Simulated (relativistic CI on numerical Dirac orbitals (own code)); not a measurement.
# Relativistic CI calculation for Tm²⁺

System: Tm²⁺.
Method: Dirac-Coulomb-Breit CI, KLI orbitals optimised for each configuration, model QED (radiative potential, 1s self-energy scaled to tabulated hydrogen-like ionisation energies), multiplet model of photoemission in the sudden approximation in a parametric crystal field (relativistic CI on numerical Dirac orbitals, in-house).

**Input file**
```
atom Tm  Z=69  charge=2  electrons=67
nucleus A=169  rms_radius_fm=5.2256
hamiltonian dirac-coulomb  breit=on  qed=on  c_scale=1
orbitals kli  potential=per-configuration
slater_scale 1
correlation none
mixing on
configurations
  [Xe] 4f13
  [Ar] 3d10 4s 4p6 4d10 4f13 5s2 5p6
end
photoemission 4s T=300 lorentz=2.1 gauss=0.7
crystal_field C2v B20=0 B22=50 B40=-180 B42=-200 B44=-190 B60=-210 B62=-80 B64=100 B66=-70
```

The program writes its results to a structured record and prints no log; tables and figures of this report are taken from that record.

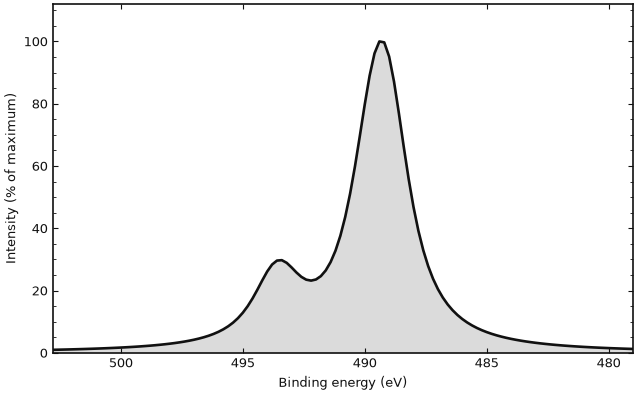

*4s photoemission of Tm²⁺, [Xe] 4f¹³, in a field of C2v symmetry with B20 = 0, B22 = 50, B40 = −180, B42 = −200, B44 = −190, B60 = −210, B62 = −80, B64 = 100, B66 = −70 cm⁻¹ (Wybourne parameters). Multiplet model: relativistic Dirac–Coulomb–Breit theory, one configuration a step, Slater integrals scaled by 1, 300 K, Voigt broadening (Lorentzian 2.1 eV, Gaussian 0.7 eV full widths), computed with a radial Dirac CI code.*

The main maxima lie at 489.3 eV (100) and 493.5 eV (30), heights in % of the largest; the centroid is at 490.1 eV. The ground state has S = 0.50.

**Summary**

| quantity | value |
| --- | --- |
| outcome | converged |
| hardware | 1 CPU thread, shared host |

**Notes**

Caveats: free-ion energies without screening by ligands, so binding energies differ from solids by tens of eV; the exchange splitting of an s hole is too large without intra-shell correlation.
